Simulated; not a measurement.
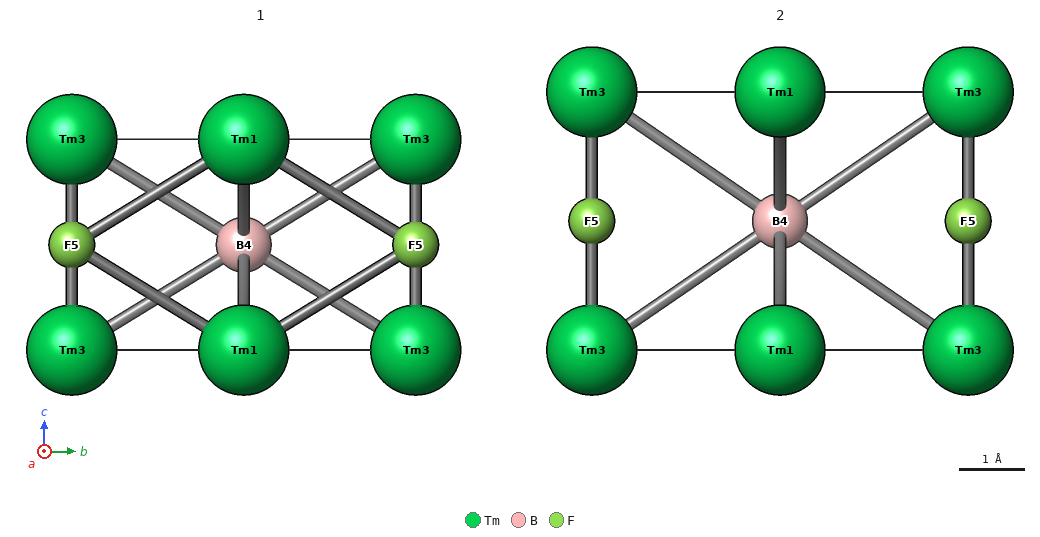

Two geometries of crystalline Tm₃BF (a generated structure, set up in P4/mmm) (coarse preliminary run), drawn at one scale. One is the start of a relaxation, the other its converged end. Style: ball-and-stick. Shown: the cell of the calculation, along the a axis.

These are results of an electronic-structure code, DFT PBE, scalar-relativistic, plane waves, PAW; 4f electrons in the core of a trivalent norm-conserving potential, not measurements. Set-up: plane-wave cutoff 690 eV; k-point mesh 4 × 4 × 6; occupations gaussian; smearing width 0.1 eV; no spin polarisation; cell and atoms relaxed; force threshold 0.04 eV/Å; at most 70 steps.

Q: Which one is relaxed?

A: Structure 2 is the relaxed one. After 7 accepted moves (9 points after the start) the energy has fallen by 6.158 eV per cell of the calculation. All forces vanish by symmetry, so only the cell relaxes. The pressure goes from 46.65 to 0.01 GPa. The SCF was repeated twice at an unchanged geometry on a basis and grid sized afresh for the cell, which shifted the energy by 0.342 eV per cell of the calculation at most. No atom moves by more than 0.005 Å relative to the cell. The volume changes by +46.7 %, with a = b 5.369 → 5.876 Å (+9.4 %), c 3.288 → 4.028 Å (+22.5 %). Some distances before and after: Tm–Tm 3.288 → 4.028 Å, B–Tm 3.148 → 3.562 Å, F–Tm 3.148 → 3.562 Å, F–Tm 1.644 → 2.014 Å. The space group stays P4/mmm (No. 123).

Time and hardware: the PBE cell relaxation behind this (5 atoms in its input) needed 2.4 min of wall time on one thread of Intel Xeon at 2.7 GHz, with a peak memory of 0.53 GiB. Command: `dft run input.yaml --threads 1 --pin off --max-ram 2560MiB --backend cpu --events-out ev --progress --plain --runs-dir out`. The host was shared, and the program was a development build.
